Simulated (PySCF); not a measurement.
**C7H6: density, localisation and related maps**

```tsv
atom	x (Å)	y (Å)	z (Å)
C	2.7867	-0.1675	0.9293
C	1.7046	-0.6062	0.6017
C	0.4138	-1.1437	0.2232
C	0.0194	-1.2843	-1.2227
C	-0.5639	-0.3175	-0.5752
C	-1.4507	0.8047	-0.4692
C	-1.5810	1.5136	0.6612
H	3.7441	0.2263	1.2152
H	0.0145	-1.8664	0.9541
H	0.2076	-1.8492	-2.1315
H	-2.0266	1.0668	-1.3631
H	-1.0015	1.2573	1.5527
H	-2.2591	2.3679	0.7219
```

Geometry: PBE0-D3(BJ)/def2-SVP.

Theory: CAM-B3LYP/def2-SVPD, SCF density, gas phase (PySCF).

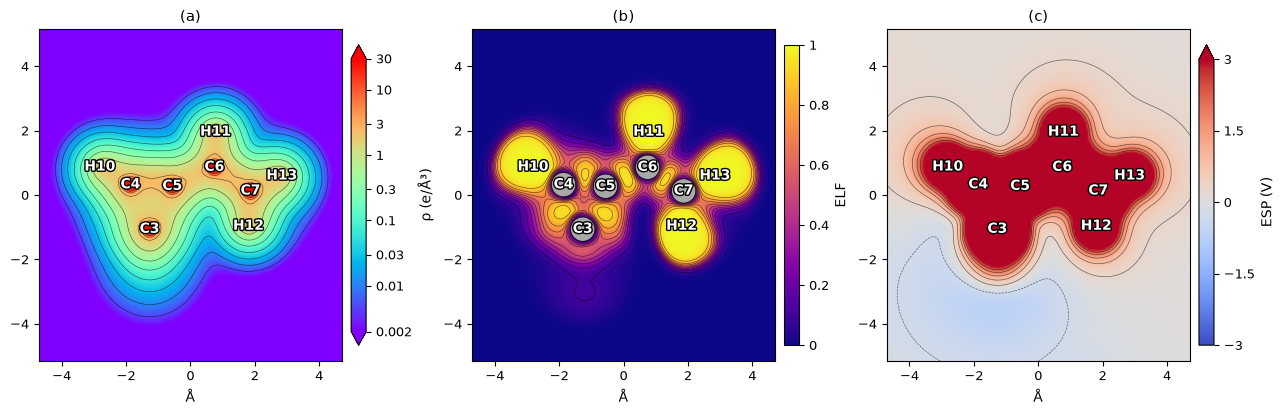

Figure 1. (a) electron density; (b) electron localisation function; (c) electrostatic potential on the plane of atoms C7, C6 and H11. Grey discs cover the atomic cores in the ELF map.

### What does the map show?

The plane passes through C and H nuclei.
C–H (1.09 Å): the density is about 2 e/Å³ at the midpoint; the ELF climbs to about 1 towards the hydrogen, as it does in any bond to H: a covalent bond by its length.
C–C (1.30 Å): the density is about 2.3 e/Å³ at the midpoint; the ELF peaks at about 0.85 between the atoms: a multiple bond.
In this plane, outside the dense part of the molecule, the potential is most negative (−0.7 V) near C2, which lies off the plane.

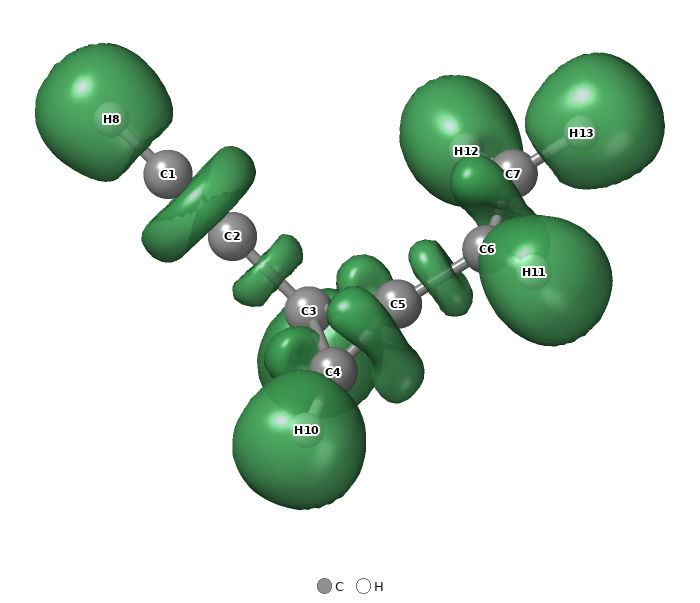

Figure 2. Isosurface of the electron localisation function at 0.8 (green), seen at a tilt. Only the valence region is drawn (cores and ρ < 0.01 e/Å³ removed).

### Where are the electrons localised?

The ELF exceeds this value in seven regions between bonded C–C atoms (shared pairs) and six regions around hydrogen nuclei.


C–C (1.21 Å): the ELF peaks at about 0.85 between the atoms (a short, multiple covalent bond). C–H (1.07 Å): the ELF climbs to about 1 towards the hydrogen; an ordinary covalent bond to hydrogen.

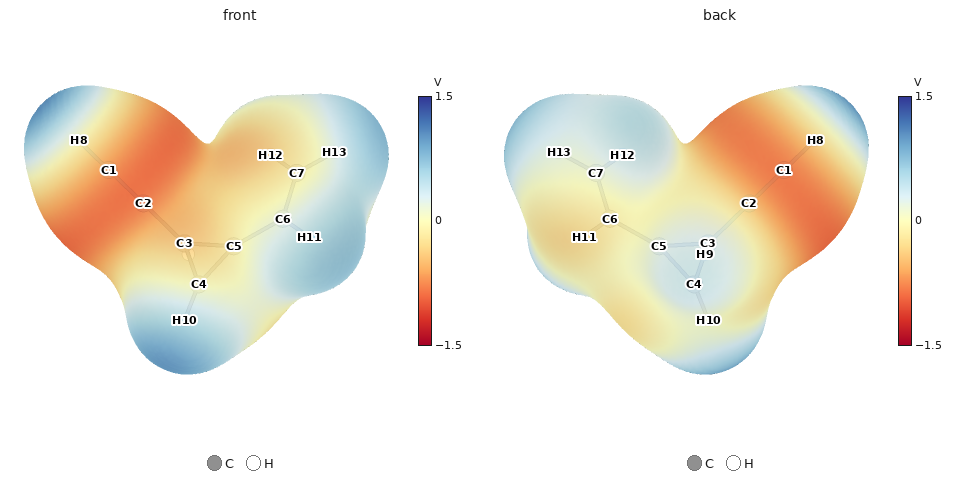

Figure 3. The electrostatic potential painted on the density surface at 0.001 e/bohr³, seen from the front and from behind; the colour scale runs from red (negative) to blue (positive).

### Which sites attract a positive test charge, and which a negative one?

A positive charge is drawn to the negative regions and a negative charge to the positive ones. The most negative region (about −0.9 V, or −21 kcal/mol for a unit charge) lies over C1 and C2, the most positive (about +1.0 V, or +23 kcal/mol for a unit charge) over H8 and H10.

Time and hardware: the TDDFT CAM-B3LYP/def2-SVPD run behind this (13 atoms in its input) took 25 s of wall time on one thread of AMD EPYC 7R13, with a peak memory of 0.89 GiB. The host was shared with other jobs, which can slow a run.
